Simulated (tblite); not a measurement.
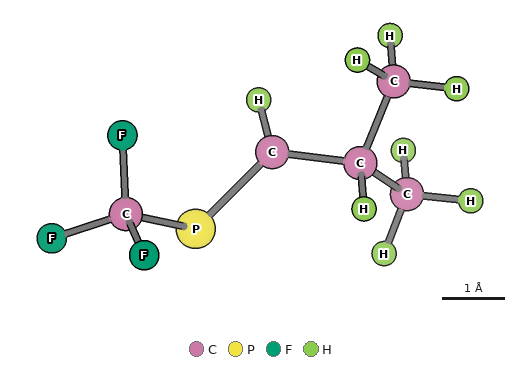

Figure 1. The structure as given in the input (ball-and-stick view, seen at a tilt). Bond lengths as drawn: C–C 1.49 to 1.53 Å, C–F 1.32 to 1.37 Å, C–H 1.08 to 1.10 Å and C–P 1.82 to 1.97 Å.

C5H8F3P: saddle-point search

The run: saddle-point search of C5H8F3P. Method and program: GFN2-xTB saddle search (eigenvector following) and harmonic vibrations, gas phase (tblite 0.8.0).

Input file
```
{"job": {"xc": "GFN2-xTB", "basis": "xTB", "kind": "saddle"}, "charge": 0, "multiplicity": 1}
C     -1.453526     1.384377     0.387680
C     -0.791420     0.263672    -0.407538
C     -1.787423    -0.791488    -0.860293
C      0.251503    -0.369203     0.446907
P      1.530553    -1.583510     0.000566
C      3.084935    -0.409255     0.288221
F      3.501012     0.427244    -0.717528
F      2.879478     0.369758     1.342509
F      4.098252    -1.216226     0.549722
H     -0.706152     2.101646     0.725417
H     -1.950103     0.972468     1.262303
H     -2.173887     1.902455    -0.232230
H     -0.290278     0.693475    -1.287726
H     -1.302390    -1.554638    -1.462566
H     -2.282632    -1.241784    -0.008501
H     -2.522254    -0.269477    -1.477154
H     -0.085667    -0.679515     1.450213
```

The first line tells a small driver script what to run in tblite; the rest is the geometry in Å.

Run on 1 CPU thread, shared host.

Command:
```bash
OMP_NUM_THREADS=1 python <driver script> task.json out
```

Log
```
step      E/eV     max force
  0    -854.15427   1.7105
  1    -854.25366   1.1639
  2    -854.32009   0.6864
  3    -854.35831   0.3525
  4    -854.37352   0.3469
  5    -854.38331   0.2453
  6    -854.39154   0.1778
  7    -854.39575   0.2514
  8    -854.39966   0.0628
  9    -854.39857   0.3671
 10    -854.40146   0.0459
 11    -854.40322   0.0247
 12    -854.40454   0.1102
 13    -854.40399   0.0211
 14    -854.40484   0.0407
 15    -854.40550   0.0522
 16    -854.40605   0.0381
 17    -854.40657   0.0336
 18    -854.40707   0.0284
 19    -854.40738   0.0967
 20    -854.40737   0.0380
 21    -854.40766   0.0079
 22    -854.40800   0.0116
 23    -854.40834   0.0274
 24    -854.40867   0.0276
 25    -854.40892   0.0678
 26    -854.40884   0.0042
lowest wavenumbers (cm-1): -1551.4 12.7 36.5 79.3 134.6 192.9
```

Trajectory as extended XYZ (Å, eV, eV/Å), 12 frames, from step=0 to step=26
```
17
Properties=species:S:1:pos:R:3:forces:R:3 step=0 energy=-854.15427
C    -1.4535    1.3844    0.3877    0.0570  -0.0210   0.0330
C    -0.7914    0.2637   -0.4075    1.3530   0.7120   0.1820
C    -1.7874   -0.7915   -0.8603   -0.2340   0.2260  -0.2720
C     0.2515   -0.3692    0.4469    0.4560  -1.6250   0.2780
P     1.5306   -1.5835    0.0006   -0.2000   1.3740   0.7300
C     3.0849   -0.4093    0.2882   -0.4100   0.2780  -1.4260
F     3.5010    0.4272   -0.7175   -0.3430  -0.4800   0.4240
F     2.8795    0.3698    1.3425   -0.0390   0.0630   0.2490
F     4.0983   -1.2162    0.5497    0.4200  -0.1830   0.1570
H    -0.7062    2.1016    0.7254   -0.0550  -0.0420  -0.0490
H    -1.9501    0.9725    1.2623   -0.0910   0.0420   0.0080
H    -2.1739    1.9025   -0.2322   -0.1560   0.0780  -0.0160
H    -0.2903    0.6935   -1.2877   -0.1740  -0.0450  -0.0310
H    -1.3024   -1.5546   -1.4626   -0.0090  -0.0620   0.0650
H    -2.2826   -1.2418   -0.0085   -0.0490  -0.1110   0.0330
H    -2.5223   -0.2695   -1.4772   -0.0690  -0.2200   0.0480
H    -0.0857   -0.6795    1.4502   -0.4530   0.0190  -0.4130
17
Properties=species:S:1:pos:R:3:forces:R:3 step=2 energy=-854.32009
C    -1.4227    1.3824    0.3743    0.0140  -0.0070   0.0330
C    -0.7395    0.2463   -0.3839    0.4960   0.2360   0.0800
C    -1.7729   -0.7789   -0.8674   -0.0840   0.0890  -0.1130
C     0.2366   -0.4371    0.5038    0.1550  -0.6500   0.1570
P     1.5188   -1.5774    0.0053   -0.0930   0.5450   0.2190
C     3.0352   -0.4021    0.2841    0.0060   0.0960  -0.4970
F     3.3053    0.4681   -0.7216   -0.2160  -0.2860   0.3110
F     2.8950    0.3296    1.3951    0.0190  -0.0240  -0.0300
F     4.1263   -1.1605    0.4341    0.0010   0.0740   0.0210
H    -0.6841    2.0888    0.7492   -0.0340  -0.0230  -0.0300
H    -1.9819    0.9857    1.2208    0.0020   0.0470  -0.0440
H    -2.1065    1.9120   -0.2835   -0.0250   0.0110   0.0170
H    -0.2131    0.6500   -1.2589   -0.0600  -0.0330   0.0160
H    -1.2959   -1.5646   -1.4483    0.0000  -0.0160   0.0260
H    -2.2907   -1.2215   -0.0214   -0.0160  -0.0380   0.0000
H    -2.4963   -0.2620   -1.4965   -0.0160  -0.0840   0.0100
H    -0.1137   -0.6588    1.5147   -0.1480   0.0630  -0.1760
17
Properties=species:S:1:pos:R:3:forces:R:3 step=4 energy=-854.37352
C    -1.3872    1.3735    0.3857    0.0010  -0.0030  -0.0030
C    -0.7014    0.2212   -0.3449    0.1420   0.1050   0.0190
C    -1.7508   -0.7677   -0.8895   -0.0290   0.0230  -0.0120
C     0.2140   -0.5061    0.5711   -0.0030  -0.1720   0.0390
P     1.4960   -1.6020    0.0273    0.0090   0.0980   0.1960
C     2.9749   -0.3909    0.2630    0.1720   0.0850  -0.2890
F     3.1260    0.4660   -0.7735   -0.0680  -0.1780   0.2550
F     2.8615    0.3584    1.3673    0.0040  -0.0410  -0.0610
F     4.1222   -1.0797    0.3695   -0.2030   0.1380  -0.0470
H    -0.6490    2.0643    0.7857   -0.0010   0.0010  -0.0090
H    -1.9892    0.9944    1.2096    0.0060   0.0190  -0.0170
H    -2.0358    1.9177   -0.2968    0.0040  -0.0080   0.0110
H    -0.1309    0.6091   -1.1992   -0.0330  -0.0240   0.0300
H    -1.2633   -1.5826   -1.4217   -0.0300   0.0200   0.0180
H    -2.3398   -1.1815   -0.0716    0.0430   0.0200  -0.0640
H    -2.4167   -0.2432   -1.5747    0.0490  -0.0510   0.0520
H    -0.1306   -0.6506    1.5927   -0.0620  -0.0330  -0.1180
17
Properties=species:S:1:pos:R:3:forces:R:3 step=7 energy=-854.39575
C    -1.3324    1.3722    0.3631   -0.0020  -0.0010  -0.0010
C    -0.6760    0.1854   -0.3383    0.0160   0.0270   0.0040
C    -1.7471   -0.7714   -0.8977    0.0040  -0.0020   0.0050
C     0.2019   -0.5546    0.6009   -0.0080  -0.0130   0.0060
P     1.4899   -1.6449    0.0723    0.0170   0.0050   0.0450
C     2.9154   -0.3764    0.2779    0.1220   0.0720  -0.0550
F     2.8691    0.5748   -0.6791    0.0210  -0.1390   0.1820
F     2.8727    0.2644    1.4592    0.0430  -0.0780  -0.1560
F     4.1138   -0.9702    0.1899   -0.2060   0.1440   0.0030
H    -0.5759    2.0476    0.7557   -0.0050  -0.0030  -0.0050
H    -1.9551    1.0312    1.1880    0.0070   0.0070  -0.0110
H    -1.9566    1.9228   -0.3365    0.0030  -0.0030   0.0010
H    -0.0781    0.5410   -1.1867   -0.0060  -0.0030   0.0040
H    -1.2767   -1.6055   -1.4139   -0.0030   0.0040   0.0040
H    -2.3630   -1.1615   -0.0907    0.0050   0.0050  -0.0070
H    -2.3820   -0.2344   -1.5981    0.0050  -0.0040   0.0030
H    -0.1200   -0.6204    1.6340   -0.0140  -0.0160  -0.0230
17
Properties=species:S:1:pos:R:3:forces:R:3 step=9 energy=-854.39857
C    -1.2765    1.3730    0.3333   -0.0010  -0.0030  -0.0020
C    -0.6706    0.1537   -0.3594    0.0160   0.0230  -0.0010
C    -1.7813   -0.7769   -0.8840    0.0270   0.0030   0.0090
C     0.1982   -0.5952    0.5808   -0.0060  -0.0010  -0.0080
P     1.5164   -1.6488    0.0536    0.0160   0.0080   0.0310
C     2.8975   -0.3440    0.3104    0.1520   0.1670  -0.0290
F     2.7604    0.6878   -0.5553    0.0740  -0.2430   0.2650
F     2.8825    0.1876    1.5506    0.0580  -0.1190  -0.3310
F     4.1158   -0.8700    0.1120   -0.2880   0.1880   0.0680
H    -0.4915    2.0316    0.6972   -0.0050  -0.0050  -0.0050
H    -1.8921    1.0668    1.1768    0.0040   0.0040  -0.0090
H    -1.8971    1.9293   -0.3646   -0.0020  -0.0010  -0.0020
H    -0.0752    0.4767   -1.2219   -0.0070   0.0000   0.0040
H    -1.3474   -1.6346   -1.3921    0.0080  -0.0120   0.0000
H    -2.3967   -1.1312   -0.0616   -0.0120  -0.0080   0.0200
H    -2.4087   -0.2330   -1.5846   -0.0120   0.0180  -0.0150
H    -0.1338   -0.6729    1.6089   -0.0230  -0.0200   0.0060
17
Properties=species:S:1:pos:R:3:forces:R:3 step=11 energy=-854.40322
C    -1.2754    1.3730    0.3320    0.0020  -0.0010   0.0000
C    -0.6725    0.1531   -0.3622   -0.0040   0.0000  -0.0010
C    -1.7865   -0.7767   -0.8809    0.0030   0.0000   0.0020
C     0.1986   -0.5965    0.5755    0.0000   0.0000  -0.0010
P     1.5202   -1.6423    0.0422    0.0010   0.0060   0.0020
C     2.9029   -0.3405    0.3122    0.0050   0.0090   0.0030
F     2.7801    0.6862   -0.5476   -0.0050  -0.0120   0.0210
F     2.8825    0.1895    1.5448    0.0080  -0.0170  -0.0160
F     4.1156   -0.8656    0.1277   -0.0060   0.0110  -0.0050
H    -0.4888    2.0316    0.6922   -0.0040  -0.0020  -0.0040
H    -1.8877    1.0676    1.1780    0.0020   0.0030  -0.0040
H    -1.8989    1.9285   -0.3641    0.0000   0.0000  -0.0020
H    -0.0804    0.4755   -1.2268   -0.0020  -0.0010   0.0010
H    -1.3555   -1.6363   -1.3892   -0.0010   0.0020   0.0040
H    -2.3997   -1.1291   -0.0551    0.0020   0.0010  -0.0010
H    -2.4160   -0.2320   -1.5801    0.0000  -0.0010  -0.0010
H    -0.1385   -0.6861    1.6013   -0.0010   0.0000   0.0010
17
Properties=species:S:1:pos:R:3:forces:R:3 step=14 energy=-854.40484
C    -1.2616    1.3754    0.3184    0.0010   0.0000   0.0000
C    -0.6725    0.1457   -0.3706   -0.0010   0.0010   0.0000
C    -1.7977   -0.7792   -0.8731    0.0020  -0.0010   0.0020
C     0.1984   -0.6043    0.5673   -0.0010  -0.0010   0.0010
P     1.5288   -1.6374    0.0315    0.0020   0.0040   0.0030
C     2.9029   -0.3317    0.3241    0.0120   0.0200   0.0010
F     2.7524    0.7275   -0.4911    0.0040  -0.0260   0.0310
F     2.8996    0.1474    1.5781    0.0080  -0.0170  -0.0340
F     4.1179   -0.8349    0.0959   -0.0250   0.0190   0.0030
H    -0.4677    2.0316    0.6668   -0.0020  -0.0010  -0.0030
H    -1.8694    1.0815    1.1717    0.0020   0.0020  -0.0030
H    -1.8866    1.9292   -0.3777    0.0000   0.0000  -0.0010
H    -0.0838    0.4576   -1.2411   -0.0010  -0.0010   0.0010
H    -1.3776   -1.6462   -1.3778   -0.0010   0.0010   0.0030
H    -2.4073   -1.1201   -0.0398    0.0010   0.0010  -0.0010
H    -2.4284   -0.2352   -1.5719    0.0000  -0.0010   0.0000
H    -0.1472   -0.7066    1.5892    0.0000  -0.0010  -0.0020
17
Properties=species:S:1:pos:R:3:forces:R:3 step=16 energy=-854.40605
C    -1.2445    1.3777    0.3031    0.0010   0.0000   0.0000
C    -0.6727    0.1363   -0.3802   -0.0010   0.0010   0.0000
C    -1.8113   -0.7816   -0.8645    0.0010  -0.0010   0.0020
C     0.1974   -0.6149    0.5576   -0.0010  -0.0010   0.0010
P     1.5392   -1.6311    0.0182    0.0020   0.0040   0.0030
C     2.9019   -0.3202    0.3381    0.0110   0.0190   0.0010
F     2.7210    0.7734   -0.4232    0.0070  -0.0270   0.0260
F     2.9190    0.0996    1.6131    0.0050  -0.0110  -0.0340
F     4.1180   -0.7958    0.0615   -0.0250   0.0170   0.0070
H    -0.4415    2.0315    0.6344   -0.0020  -0.0020  -0.0020
H    -1.8439    1.0974    1.1668    0.0020   0.0010  -0.0030
H    -1.8737    1.9283   -0.3917    0.0000   0.0000   0.0000
H    -0.0878    0.4359   -1.2574   -0.0010  -0.0010   0.0010
H    -1.4042   -1.6585   -1.3626   -0.0010   0.0020   0.0020
H    -2.4186   -1.1069   -0.0233    0.0010   0.0010  -0.0010
H    -2.4411   -0.2386   -1.5648    0.0000   0.0000   0.0000
H    -0.1572   -0.7323    1.5748    0.0000  -0.0010  -0.0030
17
Properties=species:S:1:pos:R:3:forces:R:3 step=18 energy=-854.40707
C    -1.1910    1.3731    0.2798    0.0110  -0.0060   0.0020
C    -0.6746    0.1065   -0.4057   -0.0180  -0.0060   0.0020
C    -1.8547   -0.7810   -0.8456    0.0130   0.0010   0.0040
C     0.1959   -0.6567    0.5224    0.0030  -0.0100   0.0070
P     1.5757   -1.6165   -0.0239   -0.0040   0.0270   0.0080
C     2.8977   -0.2811    0.3680   -0.0020  -0.0010   0.0010
F     2.6884    0.8438   -0.3366   -0.0070  -0.0060   0.0020
F     2.8963    0.0731    1.6623    0.0020  -0.0080  -0.0090
F     4.1285   -0.7048    0.0747   -0.0070   0.0000   0.0070
H    -0.3596    2.0082    0.5773   -0.0160  -0.0140  -0.0070
H    -1.7710    1.1203    1.1652    0.0110   0.0010  -0.0110
H    -1.8260    1.9317   -0.4034    0.0040  -0.0010   0.0010
H    -0.1033    0.3805   -1.2998   -0.0080  -0.0010   0.0080
H    -1.4895   -1.6762   -1.3446   -0.0070   0.0160   0.0120
H    -2.4480   -1.0773    0.0165    0.0100   0.0030  -0.0090
H    -2.4878   -0.2271   -1.5345    0.0040  -0.0010   0.0020
H    -0.1769   -0.8164    1.5278    0.0110   0.0030  -0.0190
17
Properties=species:S:1:pos:R:3:forces:R:3 step=21 energy=-854.40766
C    -1.1631    1.3695    0.2666    0.0010   0.0000   0.0000
C    -0.6754    0.0911   -0.4181   -0.0010   0.0000   0.0000
C    -1.8745   -0.7792   -0.8354    0.0000   0.0000   0.0010
C     0.1954   -0.6778    0.5050    0.0000  -0.0010   0.0000
P     1.5935   -1.6082   -0.0424    0.0000   0.0020   0.0000
C     2.8923   -0.2618    0.3832    0.0020   0.0040   0.0010
F     2.6619    0.8788   -0.2888    0.0010  -0.0060   0.0050
F     2.8865    0.0548    1.6873    0.0000  -0.0010  -0.0070
F     4.1298   -0.6558    0.0773   -0.0050   0.0040   0.0030
H    -0.3186    1.9947    0.5456    0.0000  -0.0020  -0.0010
H    -1.7313    1.1306    1.1629    0.0020   0.0000  -0.0010
H    -1.8012    1.9317   -0.4105    0.0010   0.0000   0.0000
H    -0.1117    0.3528   -1.3202   -0.0010  -0.0010   0.0000
H    -1.5309   -1.6834   -1.3324   -0.0010   0.0010   0.0010
H    -2.4606   -1.0599    0.0363    0.0010   0.0010  -0.0010
H    -2.5076   -0.2202   -1.5199    0.0000   0.0000   0.0000
H    -0.1847   -0.8579    1.5035    0.0000  -0.0010  -0.0020
17
Properties=species:S:1:pos:R:3:forces:R:3 step=23 energy=-854.40834
C    -1.1199    1.3619    0.2515    0.0050  -0.0030   0.0000
C    -0.6769    0.0673   -0.4366   -0.0070   0.0000   0.0020
C    -1.9056   -0.7754   -0.8213    0.0060   0.0000   0.0020
C     0.1950   -0.7120    0.4768    0.0010  -0.0040   0.0010
P     1.6219   -1.5966   -0.0717   -0.0010   0.0120   0.0060
C     2.8842   -0.2310    0.4041    0.0050   0.0140   0.0010
F     2.6358    0.9215   -0.2417    0.0050  -0.0230   0.0140
F     2.8541    0.0519    1.7160    0.0040  -0.0050  -0.0250
F     4.1345   -0.5885    0.1045   -0.0200   0.0090   0.0090
H    -0.2550    1.9698    0.5059   -0.0070  -0.0060  -0.0030
H    -1.6719    1.1412    1.1625    0.0050   0.0000  -0.0050
H    -1.7612    1.9331   -0.4150    0.0020   0.0000   0.0000
H    -0.1251    0.3123   -1.3505   -0.0040  -0.0010   0.0030
H    -1.5956   -1.6908   -1.3202   -0.0030   0.0080   0.0050
H    -2.4791   -1.0366    0.0650    0.0050   0.0010  -0.0040
H    -2.5404   -0.2055   -1.4951    0.0020   0.0000   0.0010
H    -0.1949   -0.9227    1.4657    0.0030  -0.0010  -0.0070
17
Properties=species:S:1:pos:R:3:forces:R:3 step=26 energy=-854.40884
C    -1.0918    1.3557    0.2422    0.0020  -0.0010   0.0000
C    -0.6781    0.0521   -0.4482   -0.0030  -0.0010   0.0000
C    -1.9247   -0.7718   -0.8119    0.0010   0.0000   0.0000
C     0.1950   -0.7344    0.4578    0.0010  -0.0020   0.0000
P     1.6403   -1.5878   -0.0902   -0.0010   0.0040   0.0010
C     2.8777   -0.2110    0.4173    0.0010  -0.0020   0.0020
F     2.6201    0.9453   -0.2165   -0.0010   0.0020  -0.0010
F     2.8293    0.0547    1.7317    0.0000  -0.0010  -0.0010
F     4.1361   -0.5466    0.1279   -0.0020   0.0010   0.0010
H    -0.2147    1.9523    0.4800   -0.0020  -0.0020  -0.0020
H    -1.6316    1.1458    1.1629    0.0020   0.0000  -0.0020
H    -1.7359    1.9330   -0.4163    0.0010   0.0000   0.0000
H    -0.1349    0.2875   -1.3695   -0.0010   0.0000   0.0010
H    -1.6367   -1.6936   -1.3119   -0.0020   0.0020   0.0020
H    -2.4894   -1.0211    0.0834    0.0010   0.0000  -0.0010
H    -2.5605   -0.1945   -1.4785    0.0010   0.0000   0.0010
H    -0.2002   -0.9656    1.4399    0.0020   0.0000  -0.0030
```

Summary

```tsv
quantity	value
outcome	converged
total energy	−854.4088 eV
point group	C1
wall time	9.2 s
peak memory	0.2 GiB
```

Hardware: one thread of Arm Neoverse V1. The machine was shared with other jobs.
